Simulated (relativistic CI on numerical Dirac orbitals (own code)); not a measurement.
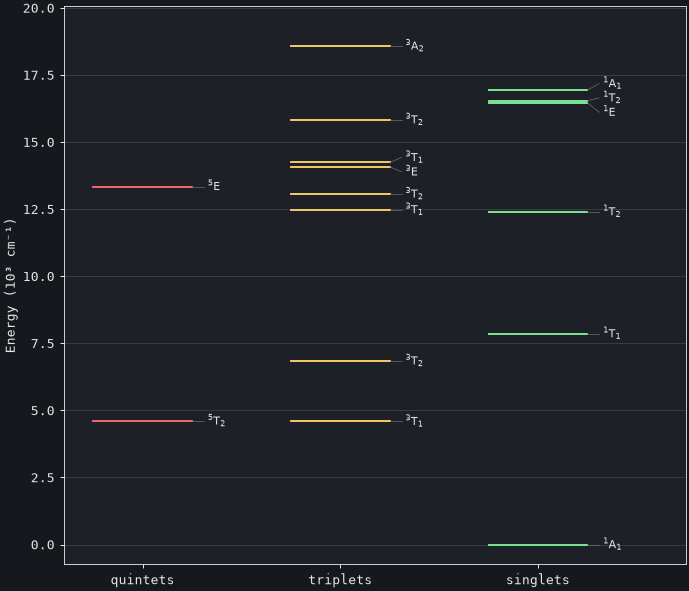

Terms of d⁶ with B = 380 and C = 1,490 cm⁻¹ in a field of Oh symmetry with 10Dq = 8,740 cm⁻¹. Parametric ligand-field model of a d shell (Racah B and C, crystal field, no spin-orbit coupling), computed by exact diagonalisation.

Q: What absorption bands follow from this ladder?

A: The ground term is ¹A₁, low spin, with 0.1 electrons in the e pair. Lowest spin-allowed bands: ¹T₁ at 7,860 cm⁻¹, ¹T₂ at 12,400 cm⁻¹ and ¹E at 16,500 cm⁻¹. Lowest spin-forbidden terms: ³T₁ at 4,590 cm⁻¹ and ⁵T₂ at 4,610 cm⁻¹.
